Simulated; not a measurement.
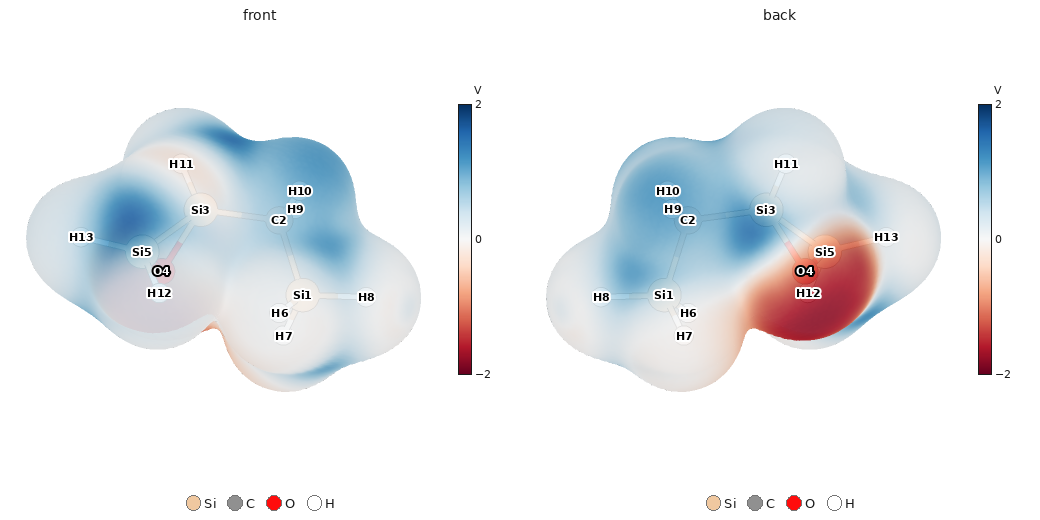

Figure. CH8OSi3. The electrostatic potential painted on the density surface at 0.002 e/bohr³, seen from the front and from behind; red is negative and blue positive.

Method: RKS PBE0/def2-SVP.

```
atom    x (Å)    y (Å)    z (Å)
  Si  -1.2278  -1.2600  -0.6614
   C  -0.2328  -0.8101   0.8810
  Si   1.0964   0.4670   0.5807
   O   1.5986   0.5893  -1.0609
  Si   0.9474   2.1687  -0.8274
   H  -1.7969  -0.0275  -1.2854
   H  -0.3700  -1.9662  -1.6553
   H  -2.3601  -2.1596  -0.2794
   H   0.2297  -1.7252   1.2909
   H  -0.9244  -0.4300   1.6531
   H   2.2400   0.3285   1.5293
   H  -0.2281   2.4712  -1.6922
   H   1.9583   3.2608  -0.9249
```

> Which sites attract a positive test charge, and which a negative one?

A positive charge is drawn to the negative regions and a negative charge to the positive ones. The most negative region (about −1.7 V, or −39 kcal/mol for a unit charge) lies over O4, the most positive (about +1.5 V, or +35 kcal/mol for a unit charge) over Si3 and Si5. O4 is a likely acceptor of a hydrogen bond.

The PBE0/def2-SVP relaxation behind this (13 atoms in its input) took 64 s (wall time) on 2 threads of Intel Xeon Platinum 8375C (Ice Lake), with a peak memory of 0.32 GiB. The host was shared, so the time is rough. The program was a development build.
